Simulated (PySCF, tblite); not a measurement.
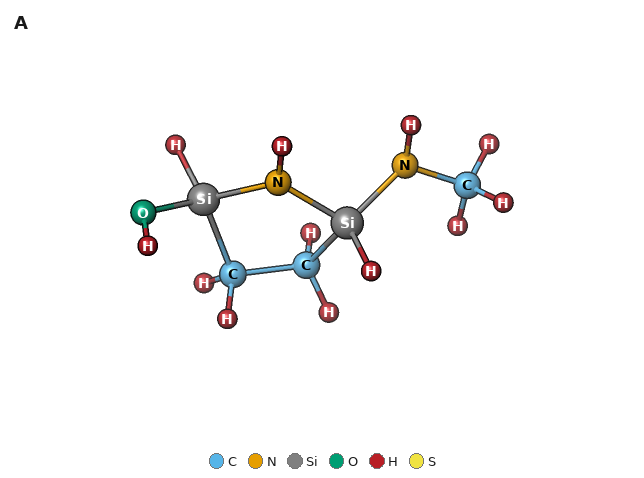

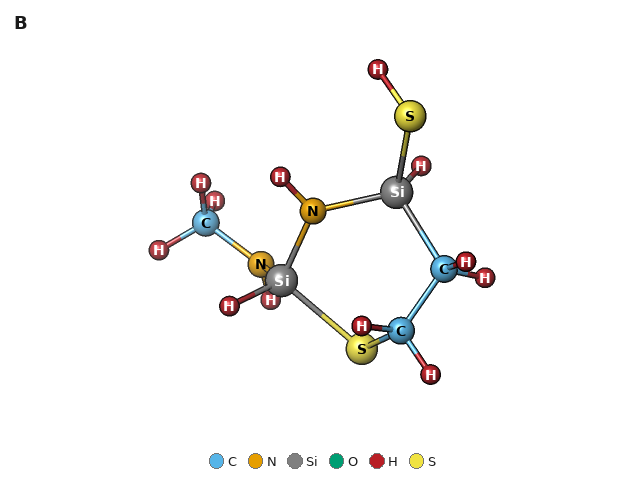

Two related species, optimised with GFN2-xTB; properties computed with PySCF 2.14.0. Both: charge 0, singlet.

Identify both.

Answer. A is C3H12N2OSi2 (CN[Si@@H]1CC[Si@@H](O)N1), B is C3H12N2S2Si2 (CN[Si@@H]1N[Si@@H](S)CCS1).

Compare them. With PBE0/pcSseg-1: dipole moment (D), HOMO–LUMO gap (eV), HOMO energy (Kohn–Sham orbital) (eV).

```csv
quantity,A,B
dipole moment (D),2.19,2.31
HOMO–LUMO gap (eV),7.63,7.23
HOMO energy (Kohn–Sham orbital) (eV),−6.62,−6.83
```

Each is one conformer, and GFN2-xTB frequency runs at these geometries show minima.

The geometry is semi-empirical. Around Si such bond lengths and angles can be off by a tenth of an ångström or more and by several degrees, and values that hang on the shape move with them.
